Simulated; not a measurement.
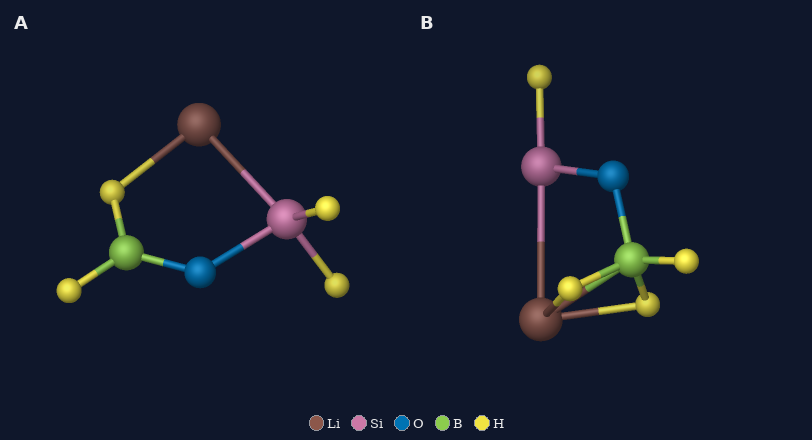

2 stationary structures of one formula. Geometries: PBE0-D4/def2-TZVP. Electronic energies: RHF-CCSD(T) (frozen core)/def2-TZVPP, without zero-point energy. No frequency run is at hand to confirm each as a minimum. Each is one conformer, not always the lowest.

Question: Which is lowest in energy, and by how much?

Answer: A is lowest (Cs); B lies 30.4 kJ/mol above it (Cs).

Of two timed runs behind this (CCSD(T)/def2-TZVPP; inputs of 8 atoms), the shorter needed 31 s of wall time and the longer 33 s, on 2 threads of Arm Neoverse V2. The hosts were shared with other jobs. The program was a development build.
